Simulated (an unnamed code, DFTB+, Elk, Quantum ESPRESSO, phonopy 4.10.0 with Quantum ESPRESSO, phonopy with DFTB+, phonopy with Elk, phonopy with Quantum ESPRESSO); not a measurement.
# SrOs (Pm-3m): frozen phonons in the unit cell

Wanted: relaxed cell and Γ modes of SrOs (Pm-3m), from more than one program.

Method: DFT PBE, scalar-relativistic, plane waves, SSSP efficiency pseudopotentials (first level), in Quantum ESPRESSO 7.5.

The structure was built from a prototype and need not be the compound's stable phase.

## Step 1: The starting structure

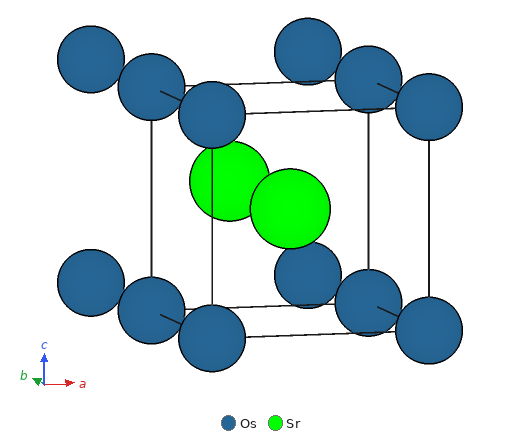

The starting structure, seen slightly off an axis (osmium blue, strontium green). 1×2×1 cells are drawn. Some periodic images of atoms are drawn too.

## Step 2: A probe with smearing

A cheap run with smearing and empty bands tells whether the crystal has a gap, which sets the smearing width and the k meshes later on.

This step: DFT PBE, scalar-relativistic, plane waves, PAW; PAW set soft_1 (unnamed code).

Contents of input.yaml:

```yaml
crystal:
  lattice:
    - [4.03398133, 0.0, 0.0]
    - [0.0, 4.03398133, 0.0]
    - [0.0, 0.0, 4.03398133]
  atoms:
    - { symbol: Os, position: [0.0, 0.0, 0.0] }
    - { symbol: Sr, position: [0.5, 0.5, 0.5] }
kpoints:
  mp_grid: { grid: [4, 4, 4] }
hamiltonian:
  xc: pbe
  pseudopotentials: { kind: paw, paw: { folder: soft_1 } }
scf:
  occupations: { method: gaussian, width: 0.1 }
output:
  forces: true
  stress: true
  eigenvalues: true
```

The run is started by

```bash
> dft run input.yaml --threads 2 --pin off --max-ram 5120MiB --backend cpu --events-out ev --progress --plain --runs-dir out
```

Numbers of over 12 decimals in the logs are rounded to 6 here.

The program printed:

```text
Engine: dft, x86_64-unknown-linux-gnu
Pseudopotentials: kind: paw
Pseudopotential: Os, paw, valence charge 16, recommended cutoff 420 eV (normal), soft_1/Os.paw
Pseudopotential: Sr, paw, valence charge 10, recommended cutoff 420 eV (normal), soft_1/Sr.paw
Functional definition: PBE
  parameter kappa = 0.804
  parameter beta = 0.066725
  exchange = pbe_x(kappa = kappa, mu = beta*pi^2/3)
  correlation = pbe_c(beta = beta)
Crystal: 2 atoms, lattice volume = 65.645 Å³
Basis set: ecut = 420 eV, 1309 PW (Γ), exchange–correlation on 54×54×54 points (8 copies of the dense FFT grid, shifted against one another)
Bands: 17, of which v1, the nominal top of the filled ones, is band 13 counted from 1 (12 counted from 0)
Symmetry: 48 space group operations
Space group: Pm-3m (ITA 221), of the structure as read, at distance tolerance 4.0e-5 Å
k-points: 10 of 64
[...]
E_aug_tail   = 0.000448  (compensation charges beyond the density's cutoff)
  E_ewald      = -2260.793021
  E_smearing   = -0.021747  (= −TS)
  E_closure    = -0.000000  (closes the sum)
  Σ components = -14926.780953   (vs F -14926.780953, Δ=0.00e0)
--- Forces (eV/Å), atoms counted from 1 ---
  atom   1  Os    -0.00000000     0.00000000     0.00000000
  atom   2  Sr    -0.00000000     0.00000000     0.00000000
  max |Σ_I F_I| component: 4.08e-30 eV/Å
--- Stress (GPa, compression-positive) ---
      -11.214904      -0.000000       0.000000
       -0.000000     -11.214904       0.000000
        0.000000       0.000000     -11.214904
  P = ⅓ Tr σ = -11.2149 GPa (-112.149 kbar)
--- Band table (eV; the first three rows and the last of 10) ---
  k-point 0: bands = [... 9 lower, 6.9399, 6.9399, 8.2626, 8.2626, 8.2626, 12.2037, 12.2037, 14.3835]
  k-point 1: bands = [... 9 lower, 7.1426, 7.2568, 8.1495, 8.1495, 8.3371, 10.8701, 11.7377, 12.8355]
  k-point 2: bands = [... 9 lower, 7.3833, 7.4891, 8.0455, 8.0455, 8.4153, 8.8975, 11.2460, 12.1363]
  k-point 9: bands = [... 9 lower, 7.5346, 7.5346, 8.8621, 8.8621, 9.2381, 9.2381, 9.2381, 9.6132]
[key lines of the parts left out:]
SCF converged after 9 iterations
Free energy (F): -14926.780953 eV
Fermi energy:    8.210094 eV
```

Elapsed: 0.4 s, on 2 threads of AMD EPYC 9R14 (Zen 4), shared host; peak memory 0.32 GiB.

Numbers from this step:

```yaml
pressure: -11.21 GPa
volume_per_atom: 32.82 Å³
gap_on_the_k_mesh: 0 eV
```

No gap opens on this mesh, so smearing is kept; the start stands at -11 GPa.

## Step 3: The level's own cell, Quantum ESPRESSO PBE

A level has its own equilibrium cell, which is sought here; levels that aren't relaxed below take the first one's cell. Plane waves with SSSP efficiency potentials: the basis doesn't move with the atoms and converges with the cutoff.

This step: DFT PBE, scalar-relativistic, plane waves, SSSP efficiency pseudopotentials (Quantum ESPRESSO 7.5).

Contents of relax.py:

```python
import os
import numpy as np
from ase.io import read, write
from ase.calculators.espresso import Espresso, EspressoProfile
from ase.constraints import FixSymmetry
from ase.optimize import BFGS
from ase.filters import FrechetCellFilter

def calculator(label):
    return Espresso(profile=EspressoProfile(command='mpirun -n 2 pw.x -nk 2', pseudo_dir=os.path.abspath('pseudo')), directory=label,
                    pseudopotentials={'Os': 'Os.upf', 'Sr': 'Sr.upf'}, kpts=(10, 10, 10),
                    input_data=dict(ecutwfc=61.0, ecutrho=488.0, occupations='smearing', smearing='fd', degauss=0.00735, conv_thr=1e-10,
                                    mixing_beta=0.7, electron_maxstep=200, tprnfor=True, tstress=True))

atoms = read('POSCAR')
atoms.set_constraint(FixSymmetry(atoms, symprec=1e-3))
atoms.calc = calculator('relax')
opt = BFGS(FrechetCellFilter(atoms), trajectory='relax.traj')
if not opt.run(fmax=0.002, steps=80):
    raise RuntimeError('relaxation not converged')
print('cell', atoms.cell.cellpar().round(4), 'volume per atom', round(atoms.get_volume() / len(atoms), 4))
```

Contents of POSCAR:

```
Os Sr
 1.0000000000000000
     4.0339813299999996    0.0000000000000000    0.0000000000000000
     0.0000000000000000    4.0339813299999996    0.0000000000000000
     0.0000000000000000    0.0000000000000000    4.0339813299999996
 Os  Sr 
   1   1
Direct
  0.0000000000000000  0.0000000000000000  0.0000000000000000
  0.5000000000000000  0.5000000000000000  0.5000000000000000
```

The run is started by

```bash
> python relax.py
```

The program printed:

```text
[clock times left out]
Step          Energy          fmax
BFGS:    0    -3652.722191        2.093021
BFGS:    1    -3652.901071        1.910111
BFGS:    2    -3653.517932        0.084425
BFGS:    3    -3653.518826        0.032861
BFGS:    4    -3653.518873        0.000323
cell [ 3.6069  3.6069  3.6069 90.     90.     90.    ] volume per atom 23.4625
```

Step by step:

| step | energy less that of the first step (eV) | volume (Å³) |
| --- | --- | --- |
| 1 | 0.0000 | 65.64 |
| 2 | -0.1789 | 62.77 |
| 3 | -0.7957 | 46.50 |
| 4 | -0.7966 | 47.09 |
| 5 | -0.7967 | 46.93 |

| conventional cell, symmetrised | before | after | change |
| --- | --- | --- | --- |
| a (Å) | 4.034 | 3.607 | -10.6 % |
| b (Å) | 4.034 | 3.607 | -10.6 % |
| c (Å) | 4.034 | 3.607 | -10.6 % |
| volume (Å³/atom) | 32.82 | 23.46 | -28.5 % |

Final coordinates:

```
Os Sr
1.0
     3.60691    0.00000    0.00000
     0.00000    3.60691    0.00000
     0.00000    0.00000    3.60691
Os Sr
1 1
Direct
  0.00000 0.00000 0.00000
  0.50000 0.50000 0.50000
```

Numbers from this step:

- volume per atom: 23.46 Å³

The cutoff is raised for this step, since the stress converges more slowly than the forces and a low one would shrink the cell.

## Step 4: Displaced cells, Quantum ESPRESSO PBE (own cell)

At the zone centre all cells move alike, so single atoms of the unit cell are moved, by 0.02 Å along the few directions that symmetry leaves unlike.

Contents of forces.py:

```python
import os
import numpy as np
from ase.io import read, write
from ase.calculators.espresso import Espresso, EspressoProfile
from glob import glob

def calculator(label):
    return Espresso(profile=EspressoProfile(command='mpirun -n 2 pw.x -nk 2', pseudo_dir=os.path.abspath('pseudo')), directory=label,
                    pseudopotentials={'Os': 'Os.upf', 'Sr': 'Sr.upf'}, kpts=(10, 10, 10),
                    input_data=dict(ecutwfc=45.0, ecutrho=360.0, occupations='smearing', smearing='fd', degauss=0.00735, conv_thr=1e-10,
                                    mixing_beta=0.7, electron_maxstep=200, tprnfor=True, tstress=False))

forces = []
for name in sorted(glob('POSCAR-*')):
    atoms = read(name, format='vasp')
    atoms.calc = calculator(name.replace('POSCAR', 'disp'))
    forces.append(atoms.get_forces())
    print(name, 'energy', round(atoms.get_potential_energy(), 6), 'eV  largest force', round(float(abs(forces[-1]).max()), 5), 'eV/A', flush=True)
np.save('forces.npy', np.array(forces))
```

Contents of POSCAR:

```
Os Sr
 1.0000000000000000
     3.6069065999999985    0.0000000000000000    0.0000000000000000
     0.0000000000000000    3.6069065999999985    0.0000000000000000
     0.0000000000000000    0.0000000000000000    3.6069065999999985
 Os  Sr 
   1   1
Direct
  0.0000000000000000  0.0000000000000000  0.0000000000000000
  0.5000000000000000  0.5000000000000000  0.5000000000000000
```

Contents of displace.py:

```python
import phonopy
from phonopy.interface.calculator import read_crystal_structure, write_supercells_with_displacements

cell, info = read_crystal_structure('POSCAR', interface_mode='vasp')
ph = phonopy.Phonopy(cell, supercell_matrix=[1, 1, 1], primitive_matrix='P')
ph.generate_displacements(distance=0.02)
write_supercells_with_displacements('vasp', ph.supercell, ph.supercells_with_displacements)
ph.save('phonopy_disp.yaml')
print(len(ph.supercells_with_displacements), 'displaced supercells of', len(ph.supercell), 'atoms')
```

The run is started by

```bash
> python displace.py
> python forces.py
```

The program printed:

```text
POSCAR-001 energy -3653.50774 eV  largest force 0.09796 eV/A
POSCAR-002 energy -3653.50774 eV  largest force 0.09799 eV/A
```

The largest force component is 0.098 eV/Å. The forces are taken at 45 Ry, well under the cutoff of the relaxation, so they carry a larger basis error.

## Step 5: From forces to phonons, Quantum ESPRESSO PBE (own cell)

Forces over shifts give the constants, symmetry fills in the rest, and the drift of the forces is removed so that the acoustic modes vanish at Γ.

Contents of phonons.py:

```python
import numpy as np
import phonopy

ph = phonopy.load('phonopy_disp.yaml', produce_fc=False, is_nac=False)
f = np.load('forces.npy')
ph.forces = f - f.mean(axis=1, keepdims=True)
ph.produce_force_constants()
ph.symmetrize_force_constants()
ph.run_qpoints([[0, 0, 0]])
print('THz', np.round(ph.qpoints.frequencies[0], 3))
ph.set_irreps([0, 0, 0], degeneracy_tolerance=0.05)
ph.show_irreps()
```

The run is started by

```bash
> python phonons.py
```

The program printed:

```text
THz [-0.    -0.     0.     4.467  4.467  4.467]

-------------------------------
  Irreducible representations
-------------------------------
q-point: [0. 0. 0.]
Point group: m-3m
Point group at q-point: m-3m

Original rotation matrices:

     1         2         3         4         5         6
 --------  --------  --------  --------  --------  --------
  1  0  0  -1  0  0   0 -1  0   0  1  0  -1  0  0   1  0  0
  0  1  0   0 -1  0   1  0  0  -1  0  0   0 -1  0   0  1  0
  0  0  1   0  0 -1   0  0  1   0  0 -1   0  0  1   0  0 -1

     7         8         9        10        11        12
 --------  --------  --------  --------  --------  --------
  0  1  0   0 -1  0   1  0  0  -1  0  0   0 -1  0   0  1  0
 -1  0  0   1  0  0   0 -1  0   0  1  0  -1  0  0   1  0  0
  0  0  1   0  0 -1   0  0 -1   0  0  1   0  0 -1   0  0  1

    13        14        15        16        17        18
 --------  --------  --------  --------  --------  --------
 -1  0  0   1  0  0   0  1  0   0 -1  0   0  0  1   0  0 -1
  0  1  0   0 -1  0   1  0  0  -1  0  0   1  0  0  -1  0  0
  0  0 -1   0  0  1   0  0 -1   0  0  1   0  1  0   0 -1  0

    19        20        21        22        23        24
 --------  --------  --------  --------  --------  --------
  0  0  1   0  0 -1   0  0  1   0  0 -1   0  0  1   0  0 -1
  0 -1  0   0  1  0  -1  0  0   1  0  0   0  1  0   0 -1  0
  1  0  0  -1  0  0   0 -1  0   0  1  0  -1  0  0   1  0  0

    25        26        27        28        29        30
 --------  --------  --------  --------  --------  --------
  0  0 -1   0  0  1   0  0 -1   0  0  1   0  0 -1   0  0  1
  1  0  0  -1  0  0   0 -1  0   0  1  0  -1  0  0   1  0  0
  0 -1  0   0  1  0  -1  0  0   1  0  0   0  1  0   0 -1  0

    31        32        33        34        35        36
 --------  --------  --------  --------  --------  --------
  0  0 -1   0  0  1   0  1  0   0 -1  0   1  0  0  -1  0  0
[...]
37        38        39        40        41        42
 --------  --------  --------  --------  --------  --------
[...]
43        44        45        46        47        48
 --------  --------  --------  --------  --------  --------
[...]
Transformation matrix:

 1.000  0.000  0.000
 0.000  1.000  0.000
 0.000  0.000  1.000

Rotation matrices after transformation matrix:

     E         i        C4        S4       C4^2       sgh
 --------  --------  --------  --------  --------  --------
[...]
C4        S4       C4^2       sgh       C2        sgd
 --------  --------  --------  --------  --------  --------
[...]
C4^2       sgh       C2        sgd       C3        S6
 --------  --------  --------  --------  --------  --------
[...]
C2        sgd       C3        S6        C4        S4
 --------  --------  --------  --------  --------  --------
[...]
C3        S6        C2        sgd       C3        S6
 --------  --------  --------  --------  --------  --------
[...]
C4        S4        C3        S6        C4        S4
 --------  --------  --------  --------  --------  --------
[...]
0  1  0   0 -1  0   0  0  1   0  0 -1   0  0  1   0  0 -1
  1  0  0  -1  0  0   1  0  0  -1  0  0   0 -1  0   0  1  0

    C3        S6        C2        sgd       C3        S6
 --------  --------  --------  --------  --------  --------
  0 -1  0   0  1  0  -1  0  0   1  0  0   0 -1  0   0  1  0
  0  0  1   0  0 -1   0  0  1   0  0 -1   0  0 -1   0  0  1
 -1  0  0   1  0  0   0  1  0   0 -1  0   1  0  0  -1  0  0

    C2        sgd       C3        S6        C4        S4
 --------  --------  --------  --------  --------  --------
 -1  0  0   1  0  0   0  1  0   0 -1  0   1  0  0  -1  0  0
  0  0 -1   0  0  1   0  0 -1   0  0  1   0  0 -1   0  0  1
  0 -1  0   0  1  0  -1  0  0   1  0  0   0  1  0   0 -1  0

Character table:

  1 (   0.000): T1u
    ( 3,   0.0) ( 3, 180.0) ( 1,   0.0) ( 1, 180.0) ( 1, 180.0) ( 1,   0.0)
    ( 1,   0.0) ( 1, 180.0) ( 1, 180.0) ( 1,   0.0) ( 1, 180.0) ( 1,   0.0)
    ( 1, 180.0) ( 1,   0.0) ( 1, 180.0) ( 1,   0.0) ( 0,   0.0) ( 0,   0.0)
    ( 1, 180.0) ( 1,   0.0) ( 0,   0.0) ( 0,   0.0) ( 1,   0.0) ( 1, 180.0)
    ( 0,   0.0) ( 0,   0.0) ( 1, 180.0) ( 1,   0.0) ( 0,   0.0) ( 0,   0.0)
    ( 1,   0.0) ( 1, 180.0) ( 0,   0.0) ( 0,   0.0) ( 1,   0.0) ( 1, 180.0)
    ( 0,   0.0) ( 0,   0.0) ( 1, 180.0) ( 1,   0.0) ( 0,   0.0) ( 0,   0.0)
    ( 1, 180.0) ( 1,   0.0) ( 0,   0.0) ( 0,   0.0) ( 1,   0.0) ( 1, 180.0)

  4 (   4.467): T1u
    ( 3,   0.0) ( 3, 180.0) ( 1,   0.0) ( 1, 180.0) ( 1, 180.0) ( 1,   0.0)
    ( 1,   0.0) ( 1, 180.0) ( 1, 180.0) ( 1,   0.0) ( 1, 180.0) ( 1,   0.0)
    ( 1, 180.0) ( 1,   0.0) ( 1, 180.0) ( 1,   0.0) ( 0,   0.0) ( 0,   0.0)
    ( 1, 180.0) ( 1,   0.0) ( 0,   0.0) ( 0,   0.0) ( 1,   0.0) ( 1, 180.0)
    ( 0,   0.0) ( 0,   0.0) ( 1, 180.0) ( 1,   0.0) ( 0,   0.0) ( 0,   0.0)
    ( 1,   0.0) ( 1, 180.0) ( 0,   0.0) ( 0,   0.0) ( 1,   0.0) ( 1, 180.0)
    ( 0,   0.0) ( 0,   0.0) ( 1, 180.0) ( 1,   0.0) ( 0,   0.0) ( 0,   0.0)
    ( 1, 180.0) ( 1,   0.0) ( 0,   0.0) ( 0,   0.0) ( 1,   0.0) ( 1, 180.0)
```

Numbers from this step:

```
highest optical zone-centre mode (no LO-TO term) : 149.0 cm⁻¹
lowest optical zone-centre mode                  : 149.0 cm⁻¹
```

No LO-TO term; unit eigenvectors of the mass-weighted matrix. Modes at Γ, with each element's share of the kinetic energy:

| mode | frequency (cm⁻¹) | symmetry | Os % | Sr % |
| --- | --- | --- | --- | --- |
| 1 | 0.0 | T1u | 68 | 32 |
| 2 | 0.0 | T1u | 68 | 32 |
| 3 | 0.0 | T1u | 68 | 32 |
| 4 | 149.0 | T1u | 32 | 68 |
| 5 | 149.0 | T1u | 32 | 68 |
| 6 | 149.0 | T1u | 32 | 68 |

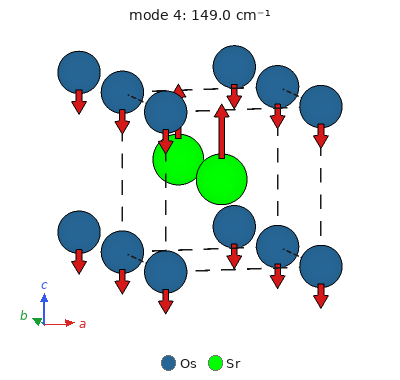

Displacement patterns of mode 4 at Γ; arrows are exaggerated. 1×2×1 cells are drawn. Some periodic images of atoms are drawn too.

The lowest optical mode at Γ lies at 149 cm⁻¹.

## Step 6: Forces on displaced atoms, Elk PBE

An all-electron basis needs no pseudopotential; its forces carry a basis error. Each shift is made both ways, which removes forces left at rest.

This step: DFT PBE, all-electron LAPW, scalar-relativistic valence (Elk 11.2.3 (patched)).

Contents of forces.py:

```python
import os
import numpy as np
from ase.io import read, write
from ase.calculators.elk import ELK, ElkProfile
from glob import glob

def calculator(label):
    return ELK(profile=ElkProfile(command='elk', sppath=os.path.abspath('species') + '/'), directory=label, tasks=[0], xctype=20, ngridk=np.array((12, 12, 12)),
               rgkmax=7.5, gmaxvr=14.0, lmaxo=8, lmaxapw=10, stype=3, swidth=0.00367, epspot=1e-8, epsengy=1e-6, maxscl=200, mixtype=3, nempty=6)

forces = []
for name in sorted(glob('POSCAR-*')):
    atoms = read(name, format='vasp')
    atoms.calc = calculator(name.replace('POSCAR', 'disp'))
    forces.append(atoms.get_forces())
    print(name, 'energy', round(atoms.get_potential_energy(), 6), 'eV  largest force', round(float(abs(forces[-1]).max()), 5), 'eV/A', flush=True)
np.save('forces.npy', np.array(forces))
```

POSCAR is that of step 4.

Changes to displace.py since step 4:

```diff
@@ -5,3 +5,3 @@
 ph = phonopy.Phonopy(cell, supercell_matrix=[1, 1, 1], primitive_matrix='P')
-ph.generate_displacements(distance=0.02)
+ph.generate_displacements(distance=0.03, is_plusminus=True)
 write_supercells_with_displacements('vasp', ph.supercell, ph.supercells_with_displacements)
```

The run is started by

```bash
> python displace.py
> OMP_NUM_THREADS=2 python forces.py
```

The program printed:

```text
POSCAR-001 energy -556791.837784 eV  largest force 0.15659 eV/A
POSCAR-002 energy -556791.837739 eV  largest force 0.15643 eV/A
POSCAR-003 energy -556791.837739 eV  largest force 0.15643 eV/A
POSCAR-004 energy -556791.837784 eV  largest force 0.15659 eV/A
```

Numbers from this step:

* net force left over, by displaced cell: 0, 0, 0, 0 eV/Å

The largest force component is 0.16 eV/Å.

(Part 1 of 2 ends here.)

[Host names and launcher messages were left out of these logs when they were recorded.]

[Logs are printed without paths, hosts, clocks, repeated set-up lines and the standing remarks that a program may print on its own settings, such as how far it seeks lower states.]

[Hosts, paths, dates, database ids (printed as entryN), source tags and the programs' standing remarks are cut or masked in the printed files.]
